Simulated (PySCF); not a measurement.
C3H10O2Si (SMILES CC(C)O[SiH2]O)

Input file:

```
{"job": {"kind": "uv", "xc": "PBE0", "basis": "def2-SVPD", "nstates": 8, "ntriplets": 3}, "charge": 0, "multiplicity": 1}
C     -1.463869    -1.313274    -0.227170
C     -0.666033    -0.109053     0.265897
C     -1.249366     1.199680    -0.259051
O      0.659090    -0.252799    -0.171255
Si     2.019407     0.315999     0.504372
O      3.198726    -0.151824    -0.500532
H     -1.458638    -1.338275    -1.314196
H     -2.490284    -1.252753     0.123769
H     -1.015751    -2.231377     0.144568
H     -0.681778    -0.090967     1.365243
H     -0.668440     2.038652     0.114469
H     -1.211245     1.207429    -1.345530
H     -2.281270     1.309376     0.062628
H      2.076786     1.774192     0.556660
H      2.208834    -0.279721     1.828776
H      3.016231    -0.816339    -1.160060
```

Launched as:

```sh
OMP_NUM_THREADS=1 python probes_run.py task.json out
```

Geometry: GFN2-xTB.

The calculation used PBE0/def2-SVPD, SCF density, gas phase in PySCF 2.14.0.

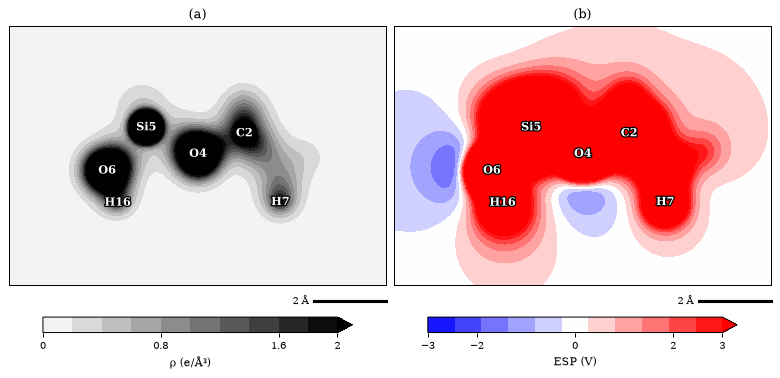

Figure 1. (a) electron density; (b) electrostatic potential on the plane of atoms C2, O4 and Si5.

**Read the bonding off the picture.**

- Atoms in the plane: C, O, Si and H.
- C–O (1.40 Å): the density is about 2.1 e/Å³ at the midpoint, with its minimum of 1.7 e/Å³ about 0.5 Å from C.
- Si–O (1.62 Å): the density is about 1.2 e/Å³ at the midpoint.
- O–H (0.95 Å): ρ is about 3.7 e/Å³ halfway.
- In this plane, outside the dense part of the molecule, the potential is most negative (−1.8 V) near O6.

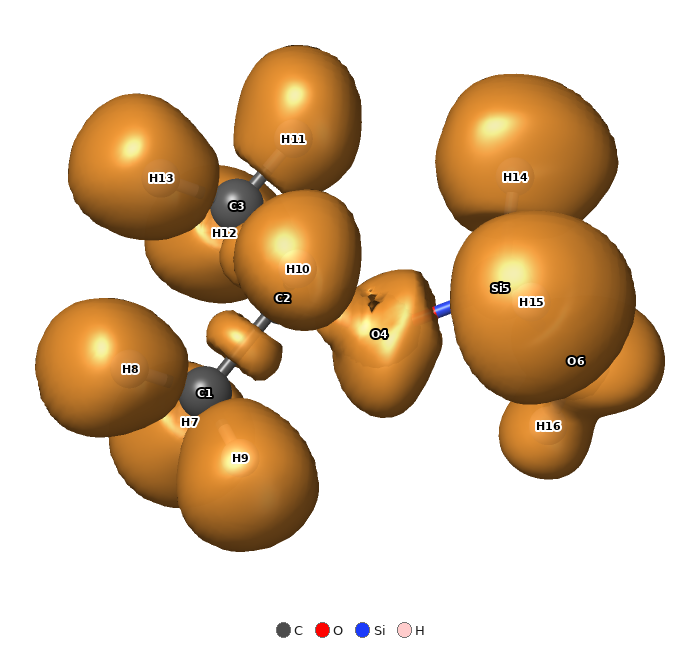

Figure 2. Isosurface of the electron localisation function at 0.75 (orange), seen at a tilt. Only the valence region is drawn (cores and ρ < 0.01 e/Å³ removed).

**Where are the electrons localised?**

At this value the surface marks out two regions between bonded C–C atoms (shared pairs), nine regions around hydrogen nuclei, one region on O in which the atom's valence shell and bonds are merged and one joined region spread over several atoms (H, O), in which their bonds and any lone pairs are merged.


C–O (1.40 Å): the ELF peaks at about 0.90 between the atoms: a polar covalent bond. C–C (1.53 Å): the ELF peaks at about 0.95 between the atoms: a covalent bond.

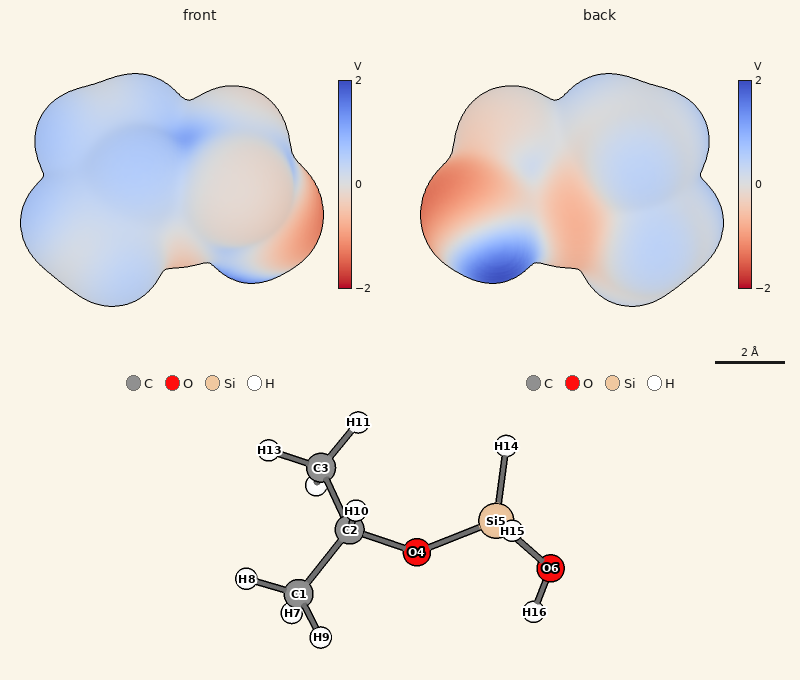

Figure 3. The molecular electrostatic potential painted on the density surface at 0.001 e/bohr³, seen from the front and from behind; the colour scale runs from red (negative) to blue (positive). The bare structure is drawn below in the same view.

**Describe the electrostatic potential map.**

The most negative region (about −1.3 V) lies over O6, the most positive (about +1.8 V) over H16. O6 is a likely acceptor of a hydrogen bond.

**What dipole moment does the calculation give?**

Its dipole moment is 1.97 D.

The TDDFT PBE0/def2-SVPD run behind this (16 atoms in its input) took 72 s of wall time on one thread of Arm Neoverse N1, with a peak memory of 0.83 GiB. The host was shared, so the time is rough.
